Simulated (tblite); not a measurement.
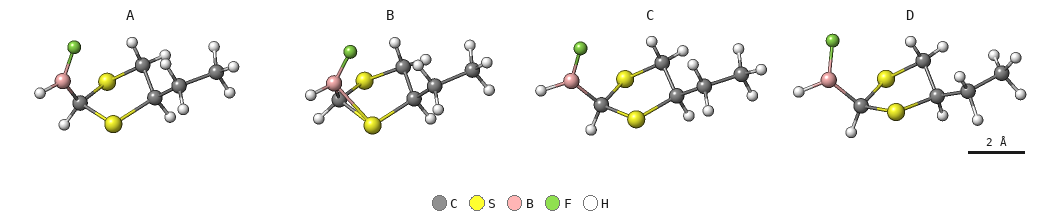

4 geometries from one relaxation of C5H10BFS2, in shuffled order. Style: ball-and-stick. Shown at a tilt.

Level of theory: GFN2-xTB geometry optimisation, gas phase in tblite 0.8.0. 

Q: Order the frames from highest to lowest energy.

A: D, C, A, B. They are steps 0, 46, 82, 131, at +1.291 eV, +0.214 eV, +0.115 eV relative to the last. The largest move after the best rigid fit is that of the F atom, 1.79 Å. Largest moves by element: F 1.79 Å, H 1.66 Å, B 1.05 Å, S 0.81 Å, C 0.61 Å. Among the contacts that change: B–S 2.808 → 2.098 Å, B–F 1.443 → 1.343 Å, C–S 1.813 → 1.868 Å, C–S 1.830 → 1.790 Å. Bond angles that change, for instance: B–C–S 111.1° → 74.6°, S–C–B 105.7° → 128.6°, C–C–S 99.3° → 109.6°. Groups turn about C–S by about 40°, C–C by about 40°, C–S by about 30°. The energy falls by 1.291 eV in 131 geometry steps.

Timing: the GFN2-xTB geometry optimisation behind this (19 atoms in its input) needed 1.2 s on one thread of Arm Neoverse V1, with a peak memory of 0.18 GiB. The host was shared with other jobs, which can slow a run.
